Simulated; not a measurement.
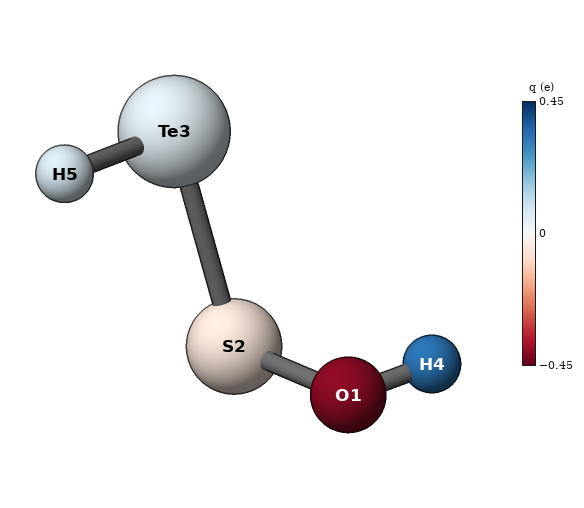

Atoms are coloured by their Mulliken charges. The geometry was computed by an optimisation with PBE0-D4/def2-TZVP. No frequency run is at hand to confirm it as a minimum. Properties computed with RKS PBE0-D4/def2-TZVP, core potentials on Te.

Question: Which atom carries the highest charge (most positive or least negative)?

Answer: H4 (0.33 e).

Question: And the lowest?

Answer: O1 (−0.40 e).

Give the Mulliken charges atom by atom.

```csv
atom,value (e)
O1,−0.40
S2,−0.05
Te3,0.05
H4,0.33
H5,0.07
```

Mulliken values depend strongly on the basis set and can even reverse the polarity of a bond.

Cost: the PBE0-D4/def2-TZVP relaxation behind this (5 atoms in its input) took 26 s of wall time on 2 threads of Arm Neoverse V2. The host was shared, and the program was a development build.
